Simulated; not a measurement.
# Si (Fd-3m):O_i (0), local modes and isotope shifts

Aim: the vibrational modes that O_i brings to Si (Fd-3m) at charge 0. Model: a cell of 216 host atoms with 1 O put in, relaxed beforehand.

Main program and level: unnamed code; plane-wave PAW DFT, LDA; finite-displacement force constants among the atoms nearest to a defect, the others at rest.

### Step 1. Starting point

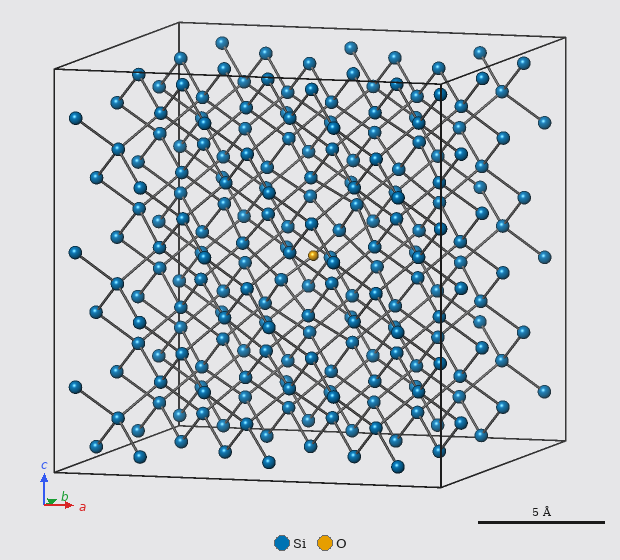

Start, viewed slightly off an axis; silicon blue, oxygen orange.

The cell holds 217 atoms: 216 Si and 1 O. Cell: a = 16.206 Å, b = 16.206 Å, c = 16.206 Å, α = 90.0°, β = 90.0°, γ = 90.0°. It derives from Si (space group Fd-3m). Nearest the centre at fractional (0.375, 0.375, 0.375): O217 at 0.30 Å, Si105 at 1.59 Å, Si109 at 1.60 Å, Si31 at 3.03 Å, Si106 at 3.04 Å, Si16 at 3.08 Å, Si108 at 3.08 Å, Si78 at 3.12 Å.

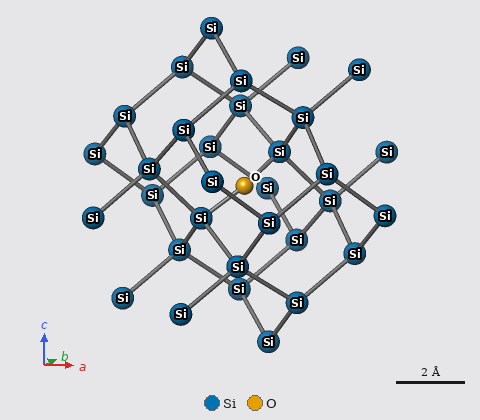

The atoms within 5 Å of the centre.

The cell's shortest repeat is 16.2 Å.

### Step 2. Vibrational modes, charge 0

Forces under small displacements give the force constants. A mode that lives on the defect needs only the atoms around it, at up to six displacements each.

The 5 atoms nearest to the defect's light atom are displaced in turn, the others stay at rest.

phon.q0/input.yaml

```yaml
crystal:
  lattice:
    - [16.20589151, 0.0, 0.0]
    - [0.0, 16.20589151, 0.0]
    - [0.0, 0.0, 16.20589151]
  atoms:
    - { symbol: Si, position: [-0.00028770147, -0.00024234892, -0.00034399893] }
    - { symbol: Si, position: [-0.00120884334, 0.16605600705, 0.16582337898] }
[... 3 atom lines left out ...]
    - { symbol: Si, position: [0.08175906868, 0.24912039215, 0.24905464884] }
[... 5 atom lines left out ...]
    - { symbol: Si, position: [0.16194796872, 0.16185964745, 0.33119991521] }
[... 3 atom lines left out ...]
    - { symbol: Si, position: [0.2433301452, 0.2441427001, 0.41464999446] }
[... 10 atom lines left out ...]
    - { symbol: Si, position: [0.16391102001, 0.33168914131, 0.16377273389] }
[... 3 atom lines left out ...]
    - { symbol: Si, position: [0.24580617015, 0.41597557451, 0.24597723074] }
[... 3 atom lines left out ...]
    - { symbol: Si, position: [0.16695496833, 0.33332560662, 0.49883011458] }
    - { symbol: Si, position: [0.16696529573, 0.49940088288, 0.33358060094] }
    - { symbol: Si, position: [0.08300343516, 0.4165937452, 0.41647566178] }
[... 1 atom line left out ...]
    - { symbol: Si, position: [0.25100800647, 0.41641400294, 0.5826910413] }
    - { symbol: Si, position: [0.25085760574, 0.5832848105, 0.41652654909] }
[... 33 atom lines left out ...]
    - { symbol: Si, position: [0.33087901852, 0.16013585929, 0.16009319561] }
[... 3 atom lines left out ...]
    - { symbol: Si, position: [0.41358649268, 0.24203354234, 0.24151864608] }
[... 3 atom lines left out ...]
    - { symbol: Si, position: [0.33356216176, 0.1681802714, 0.49839781108] }
[... 1 atom line left out ...]
    - { symbol: Si, position: [0.49800011397, 0.16826867633, 0.33311894995] }
    - { symbol: Si, position: [0.41633165171, 0.08347841739, 0.41622073496] }
    - { symbol: Si, position: [0.41714318533, 0.25206794457, 0.58250496624] }
[... 1 atom line left out ...]
    - { symbol: Si, position: [0.581994039, 0.25225049475, 0.41698814573] }
[... 9 atom lines left out ...]
    - { symbol: Si, position: [0.33382160537, 0.49926852509, 0.16734622019] }
    - { symbol: Si, position: [0.49820226387, 0.3331014822, 0.16753369269] }
[... 1 atom line left out ...]
    - { symbol: Si, position: [0.41646235745, 0.41645956848, 0.08311408047] }
    - { symbol: Si, position: [0.41689527731, 0.58329812382, 0.25121276465] }
    - { symbol: Si, position: [0.58209205853, 0.41663919942, 0.25164573288] }
[... 1 atom line left out ...]
    - { symbol: Si, position: [0.31952776845, 0.31703332337, 0.31828932299] }
    - { symbol: Si, position: [0.33432422726, 0.50449804616, 0.50414274385] }
    - { symbol: Si, position: [0.50831164912, 0.33668755103, 0.508629388] }
    - { symbol: Si, position: [0.50593093158, 0.50672231042, 0.33535059227] }
    - { symbol: Si, position: [0.43312273411, 0.43057551414, 0.43183835521] }
    - { symbol: Si, position: [0.41855365265, 0.58637870763, 0.58638339653] }
    - { symbol: Si, position: [0.59017993211, 0.41935805067, 0.59008003911] }
    - { symbol: Si, position: [0.58823179821, 0.58812622376, 0.41885357352] }
    - { symbol: Si, position: [0.33378682084, 0.3337757885, 0.66695571756] }
[... 15 atom lines left out ...]
    - { symbol: Si, position: [0.33364469582, 0.66723576503, 0.33360308792] }
[... 1 atom line left out ...]
    - { symbol: Si, position: [0.50110814776, 0.66845209681, 0.50102686451] }
[... 45 atom lines left out ...]
    - { symbol: Si, position: [0.6667760698, 0.33389344691, 0.33386504053] }
[... 39 atom lines left out ...]
    - { symbol: O, position: [0.38808360045, 0.36156880004, 0.37553088799] }
  host:
    repeats: [3, 3, 3]
    atoms:
      - { symbol: Si, position: [0.0, 0.0, 0.0] }
      - { symbol: Si, position: [0.0, 0.5, 0.5] }
      # ... 6 more atoms of the perfect host
basis:
  ecutwfc: 420
  xc_grid: 2
hamiltonian:
  xc: lda
kpoints:
  mp_grid: { grid: [1, 1, 1] }
scf:
  occupations: { method: fermi_dirac, width: 0.01 }
  max_iter: 100
output: {}
checkpoint:
  read: "../q0.relax_smeared.run"
  write: "../phon.q0.run"
  compress: false
  write_wavefunctions: false
  write_every: 100000
phonons:
  supercell: [1, 1, 1]
  displaced_sites: [77, 104, 106, 108, 216]
```

Run with:

```bash
> dft run input.yaml --threads 4 --pin off --max-ram 14131MiB --backend cpu --events-out ev --progress --plain --runs-dir out
```

Numbers of over 12 decimals in the logs are rounded to 6 here.

Output:

```text
[... repeated set-up lines and file paths are left out, and long positions are rounded to six places ...]
Engine: dft, aarch64-unknown-linux-gnu
Pseudopotentials: kind: paw
Pseudopotential: Si, paw, valence charge 4, recommended cutoff 420 eV (normal), Si.paw
Pseudopotential: O, paw, valence charge 6, recommended cutoff 420 eV (normal), O.paw
Functional definition: SPW92
  exchange = slater_x
  correlation = pw_c
Crystal: 217 atoms, lattice volume = 4256.168 Å³
Basis set: ecut = 420 eV, 83119 PW (Γ), exchange–correlation on 240×240×240 points (8 copies of the dense FFT grid, shifted against one another)
Bands: 652, of which v1, the nominal top of the filled ones, is band 435 counted from 1 (434 counted from 0)
Symmetry: 1 space group operations
k-points: 1
Non-local potential: Si, projectors of the file, l = 0: 2, l = 1: 2, l = 2: 2
Non-local potential: O, projectors of the file, l = 0: 2, l = 1: 2, l = 2: 1
PAW form: soft (Blöchl's): semilocal exchange-correlation on the pseudo side does not see the compensation charge
PAW frozen core: Si, regenerated for the run's functional, and the local potential with it (the file was generated under x = pbe(κ = 0.804, μ = 0.219515), c = pbe(β = 0.066725))
PAW frozen core: O, regenerated for the run's functional, and the local potential with it (the file was generated under x = pbe(κ = 0.804, μ = 0.219515), c = pbe(β = 0.066725))
PAW one-centre angular grid: Si, 110 points (default); XC on 64 Gauss nodes
PAW one-centre angular grid: O, 110 points (default); XC on 64 Gauss nodes
Initial density: read from a saved state, or passed on in memory by an earlier SCF of this step, an earlier step, the calling program or the single point that the run made first
Stability of the state it starts from, as read at its close in the unpolarized treatment: not read negative (Ritz values of 1 − χ₀K, real part plus size of imaginary part, from 1.1 to 2.0, by its mixing steps under no symmetry)
Initial wavefunctions: those read from a saved state, or passed on in memory by an earlier step or the calling program
Functional: x = slater, c = lda
iter 1 solved again at ethr=2.90e-12 eV; its pass at ethr=3.10e-3 eV (dr2=2.52e-8 eV) is discarded
SCF iter   1: F=—  HF=-132020.088375 eV  |F-HF|=—  |Δ(HF+E_count)|=         —  Δρ=5.89e-7  dr2=2.52e-8  ethr=2.90e-12  ⟨swp⟩=3.0  Hψ=1833  notcnv=0
preconditioner: auto → Resta (q_TF=auto, 2.094 Å⁻¹)  ε∞=5.5  [insulator: Δε(μ)=0.532 eV  Ē_g=7.885 eV  σ=0.010 eV  W_gap=1.00  n_scr=690 (ndim 8)  ℏωp=16.8 eV  f_vac=0.000  D(μ)=0.00/eV (n_scr^D=0)  ε∞_Penn≈5.5]
SCF iter   2: F=—  HF=-132020.088375 eV  |F-HF|=—  |Δ(HF+E_count)|=  2.04e-10  Δρ=3.62e-7  dr2=8.67e-9  ethr=2.90e-12  ⟨swp⟩=2.0  Hψ=653  notcnv=0
SCF iter   3: F=—  HF=-132020.088375 eV  |F-HF|=—  |Δ(HF+E_count)|=   1.19e-9  Δρ=1.63e-7  dr2=1.93e-9  ethr=1.00e-12  ⟨swp⟩=2.0  Hψ=1072  notcnv=0
SCF iter   4: F=—  HF=-132020.088375 eV  |F-HF|=—  |Δ(HF+E_count)|=  8.73e-11  Δρ=7.50e-8  dr2=1.90e-10  ethr=1.00e-12  ⟨swp⟩=2.0  Hψ=1072  notcnv=0
SCF iter   5: F=-132020.088375 eV  HF=-132020.088375 eV  |F-HF|=5.82e-11  |Δ(HF+E_count)|=  8.73e-11  Δρ=1.74e-8  dr2=1.01e-11  ethr=1.00e-12  ⟨swp⟩=5.0  Hψ=2005  notcnv=0
SCF 1 converged in 5 iterations: F = -132020.088375 eV  dr2 = 1.01e-11
[...]
SCF 2 converged in 8 iterations: F = -132020.088306 eV  dr2 = 4.20e-12
[...]
SCF 3 converged in 4 iterations: F = -132020.088295 eV  dr2 = 9.34e-13
[...]
SCF 4 converged in 8 iterations: F = -132020.088304 eV  dr2 = 4.07e-12
[...]
SCF 5 converged in 3 iterations: F = -132020.088332 eV  dr2 = 4.02e-12
[...]
SCF 6 converged in 8 iterations: F = -132020.088304 eV  dr2 = 4.14e-12
[...]
SCF 7 converged in 4 iterations: F = -132020.088316 eV  dr2 = 9.16e-13
[...]
SCF 8 converged in 8 iterations: F = -132020.088323 eV  dr2 = 4.46e-12
[...]
SCF 9 converged in 4 iterations: F = -132020.088297 eV  dr2 = 1.78e-12
[...]
SCF 10 converged in 8 iterations: F = -132020.088325 eV  dr2 = 4.64e-12
[...]
SCF 11 converged in 4 iterations: F = -132020.088294 eV  dr2 = 1.37e-12
[...]
SCF 12 converged in 8 iterations: F = -132020.088327 eV  dr2 = 3.48e-12
[...]
SCF 13 converged in 4 iterations: F = -132020.088298 eV  dr2 = 9.23e-13
[...]
SCF 14 converged in 8 iterations: F = -132020.088326 eV  dr2 = 2.57e-12
[...]
SCF 27 converged in 4 iterations: F = -132020.088330 eV  dr2 = 6.31e-13
[...]
SCF 28 converged in 8 iterations: F = -132020.088331 eV  dr2 = 2.58e-12
[...]
SCF 29 converged in 4 iterations: F = -132020.088327 eV  dr2 = 6.41e-13
[...]
SCF 30 converged in 8 iterations: F = -132020.088334 eV  dr2 = 2.01e-12
[...]
SCF 31 converged in 4 iterations: F = -132020.088329 eV  dr2 = 6.13e-13
SCF converged after 5 iterations
Free energy (F): -132020.088375 eV
Harris-Foulkes:  -132020.088375 eV  (|F-HF|=5.82e-11)
Internal energy: -132020.088375 eV  (E = F + TS)
E sigma→0 (E₀):  -132020.088375 eV
Fermi energy:    6.505259 eV
--- Per-component energies (eV) ---
  E_band       = 943.279461
  E_kinetic    = 9000.389321
  E_local      = -6727.833212  (includes V_loc(G=0)·N_el)
  E_nonlocal   = 5911.215079
  E_hartree    = 1872.139839
  E_xc         = -11941.970978
  E_vxc        = -10313.710570  (∫ρ·V_xc dr)
  E_paw        = -105167.592545  (= ΣΔE_a)
  E_vpaw       = -671.064668  (= ΣTr[D̂ρ^β])
  E_aug_tail   = 0.003801  (compensation charges beyond the density's cutoff)
  E_ewald      = -24984.752038
  E_core_change = 18.312358  (= ΣΔE_core)
  E_smearing   = -0.000000  (= −TS)
  E_closure    = -0.000000  (closes the sum)
  Σ components = -132020.088375   (vs F -132020.088375, Δ=0.00e0)
--- Forces (eV/Å), atoms counted from 1 ---
  atom   1  Si    -0.00018970     0.00032396    -0.00009994
  atom   2  Si    -0.00090848    -0.00085164    -0.00208084
  [... 13 atoms left out ...]
  atom  16  Si    -0.00336816    -0.00128876    -0.00061714
  [... 14 atoms left out ...]
  atom  31  Si    -0.00268850    -0.00088511    -0.00022046
  [... 46 atoms left out ...]
  atom  78  Si    -0.00126438    -0.00267419    -0.00346195
  [... 5 atoms left out ...]
  atom  84  Si    -0.00098196     0.00167097     0.00206606
  [... 20 atoms left out ...]
  atom 105  Si     0.00228229    -0.00548656    -0.00245491
  atom 106  Si     0.00014405     0.00313044     0.00099963
  atom 107  Si     0.00098379     0.00084826     0.00107605
  atom 108  Si     0.00039246     0.00156430    -0.00037743
  atom 109  Si     0.00387770    -0.00300301     0.00197303
  [... 107 atoms left out ...]
  atom 217  O      0.00529950     0.00624758     0.00568624
  max |Σ_I F_I| component: 4.85e-7 eV/Å
--- Band table (eV) ---
  k-point 0: bands = ["-14.1550", "-5.8305", "-5.4007", "-5.3525", [... 644 left out ...] "10.3242", "10.3364", "10.3382", "10.3396"]
--- Phonons: 30 displaced members + reference (amplitude 0.0025 Å, Σ member SCF iterations 178) ---
  symmetry images taken by strict's conditions (phonons.symmetry_images: auto; settled by no image being taken that strict refuses)
  force constants formed among 5 of 217 sites (Si 77, Si 104, Si 106, Si 108, O 216); the other 212 at rest. The modes move the named sites alone.
  the frequencies, the zero-point energy and the sums are of the block with the acoustic sum rule laid on its rows. Row sums over every site: 1.7e-4 eV/Å² at the most
  transpose residual: 1.9e-4 eV/Å²
  largest component of a force at the reference: 6.2e-3 eV/Å on a named site, 4.1e-3 eV/Å on a site at rest
  frequencies among the named sites at Γ of the cell (cm⁻¹): 105.64 142.42 188.42 240.49 258.04 344.88 346.20 385.41 387.53 387.87 390.28 477.91 478.06 602.02 1109.28
  unstable modes among the named sites: 0
  frequencies as built, with no sum rule (cm⁻¹): 105.63 142.41 188.42 240.48 258.04 344.88 346.20 385.41 387.53 387.87 390.28 477.91 478.06 602.02 1109.28
  zero-point energy: 0.362311 eV/cell   skipped modes (ω ≤ 0): 0
  not written: the harmonic force-constant file, the file of eigenvectors (these modes' are written with the force constants), the density of states and the dispersion, which are of every site
```

Wall time 45 min (4 threads of Arm Neoverse V1, shared host); peak memory 6.4 GiB; 2.9 h of CPU time.

The column dr2 measures how far the density is from self-consistency, as an energy; F and HF (Harris–Foulkes) agree once it is small.

Frequencies (cm⁻¹): 106, 142, 188, 240, 258, 345, 346, 385, 388, 388, 390, 478, 478, 602, 1109.

The highest modes, neighbours within 0.3 cm⁻¹ together, with the atoms that hold the largest share of the mass-weighted motion:

| mode (cm⁻¹) | modes | mostly on | share |
| --- | --- | --- | --- |
| 1109 | 1 | O217 | 0.80 |
| 602 | 1 | 2 Si atoms | 0.96 |
| 478 | 2 | 4 Si atoms | 1.00 |
| 390 | 1 | 4 Si atoms | 1.00 |
| 388 | 1 | 3 Si atoms | 0.96 |
| 388 | 1 | 4 Si atoms | 1.00 |
| 385 | 1 | 4 Si atoms | 0.99 |
| 346 | 1 | 4 Si atoms | 1.00 |
| 345 | 1 | 4 Si atoms | 1.00 |
| 258 | 1 | 4 Si atoms | 0.93 |
| 240 | 1 | 4 Si atoms | 0.97 |

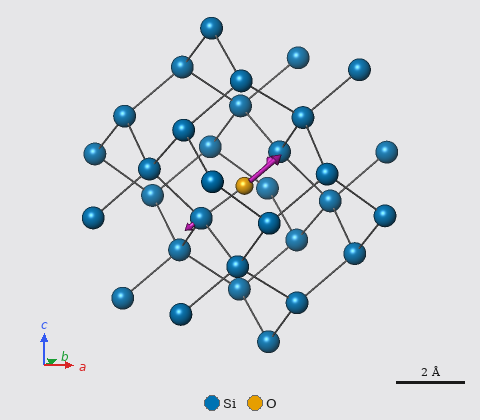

Displacements in the mode at 1109 cm⁻¹; arrows are exaggerated.

The same force constants with one atom's mass changed (harmonic; one of equivalent atoms and modes; a selection: the three modes with most weight on each atom were tried, and rows pass where the shift fits the atom's share).

| atom | mass (u) | new mass (u) | mode (cm⁻¹) | with the new mass (cm⁻¹) | old over new |
| --- | --- | --- | --- | --- | --- |
| O217 | 15.999 | 17.999 | 1109 | 1059 | 1.048 |
| O217 | 15.999 | 17.999 | 142 | 135 | 1.056 |
| O217 | 15.999 | 17.999 | 106 | 100 | 1.058 |
| Si105 | 28.085 | 29.974 | 602 | 593 | 1.016 |
| Si109 | 28.085 | 29.974 | 478 | 470 | 1.017 |

### Step 3. Outcome

| Item | Value |
| --- | --- |
| atoms displaced | 5 |
| highest modes | 1109, 602, 478 (2 modes), 390 cm⁻¹ |
| highest mode lies on | O217, share 0.80 |

In words: The highest mode among the displaced atoms lies at 1109 cm⁻¹, with a share of 0.80 on O217. More than 3 % above the host's highest zone-centre mode (514 cm⁻¹, from a linear-response run of the host's unit cell, which may be at another functional or a lower cutoff, so it is good to some per cent) lie 1109 cm⁻¹ (O217), 602 cm⁻¹ (2 Si atoms). A mode above the host's spectrum can't spread into the crystal, and holding atoms can only lower the highest mode, so that one is local unless the host has higher modes off the zone centre. In the relaxed cell the nearest neighbours of O217 are Si105 at 1.62 Å, Si109 at 1.62 Å and Si107 at 2.93 Å. Limits: harmonic modes at zero temperature, the far atoms held, one cell of 217 atoms sampled at the zone centre, and LDA's own bond lengths, which move frequencies by a few per cent.

[Logs are printed without paths, hosts, clocks, repeated set-up lines and the standing remarks that a program may print on its own settings, such as how far it seeks lower states.]

[Hosts, paths, dates, database ids (printed as entryN), source tags and the programs' standing remarks are cut or masked in the printed files.]

[For some hosts the program warned that the k-mesh of the response run may be too coarse for force constants and the static dielectric constant; such warnings are not shown here.]
